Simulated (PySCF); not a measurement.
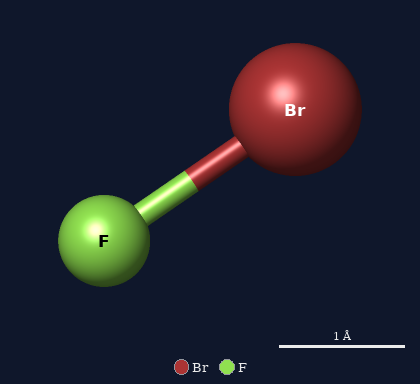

A diatomic species, drawn at its BP86/3-21G bond length. The species is neutral and a spin singlet. Program: PySCF 2.14.0; non-relativistic.

Give the equilibrium distance, the harmonic wavenumber and the dissociation energy to ground-configuration atoms with BP86/3-21G; r2SCAN/3-21G.

The species is BrF.

```tsv
level	r_e (Å)	ω_e (cm⁻¹)	D_e (eV)
BP86/3-21G	1.860	593	2.70
r2SCAN/3-21G	1.840	620	2.38
```

The run warned: spin symmetry breaks on the stretched side.
